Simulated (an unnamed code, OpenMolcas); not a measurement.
[PH2]− (phosphanide): the energy, rung by rung

[PH2]− has 3 atoms, charge -1, and is taken as a singlet. As SMILES, `[PH2-]`. The coordinates come from a GFN2-xTB relaxation.

| atom | x (Å) | y (Å) | z (Å) |
| --- | --- | --- | --- |
| P | 0.4989 | -0.2936 | 0.2450 |
| H | 0.1056 | 0.9902 | 0.1651 |
| H | -0.6045 | -0.6966 | -0.4102 |

Each level gives the energy change with the P1–H2 bond stretched from 1.345 to 1.681 Å (eV). The values are calculated.

| level | kind | program | value (eV) | less FCI/3-21G | CPU time (all runs) |
| --- | --- | --- | --- | --- | --- |
| SVWN5/3-21G (restricted) | LDA | unnamed code | 0.03 | +0.02 | 0.7 s |
| r2SCAN/3-21G (restricted) | meta-GGA | unnamed code | 0.08 | +0.07 | 2.7 s |
| B3LYP/3-21G (restricted) | global hybrid | unnamed code | 0.07 | +0.06 | 1.1 s |
| BHLYP/3-21G (restricted) | global hybrid | unnamed code | 0.14 | +0.13 | 1.1 s |
| CAM-B3LYP/3-21G (restricted) | range-separated hybrid | unnamed code | 0.11 | +0.10 | 1.2 s |
| wB97M-V/3-21G (restricted) | range-separated hybrid | unnamed code | 0.10 | +0.09 | 13 s |
| BCCD(T)/3-21G (restricted) | coupled cluster or CI | unnamed code | 0.01 | 0.00 | 0.43 s |
| CCSDTQ/3-21G (restricted) | coupled cluster or CI | unnamed code | 0.01 | 0.00 | 3.5 s |
| FCI/3-21G | exact in the basis | OpenMolcas | 0.01 | 0.00 | – |

FCI/3-21G is exact within its basis and frozen core, so for wave-function methods in that basis the difference is their error; functionals converge differently with the basis, so for them it is only a difference. Sets without diffuse functions describe the anion poorly. The first shape isn't each level's own minimum. The values span 0.01 to 0.14 eV. All rows use very small basis sets, so none should be taken for the real molecule's value. Times are those of the runs behind each value, whatever else they computed, on shared processors: orders of magnitude only.

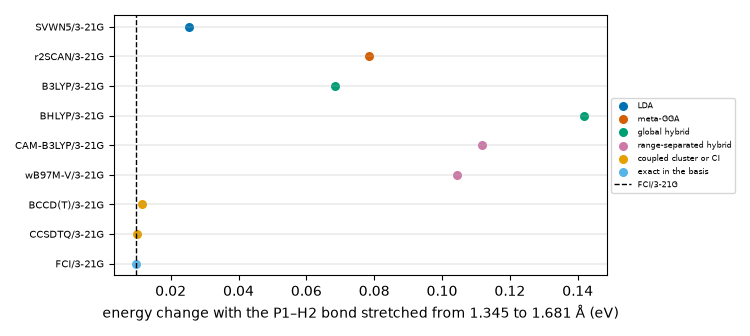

The values of the table, level by level.
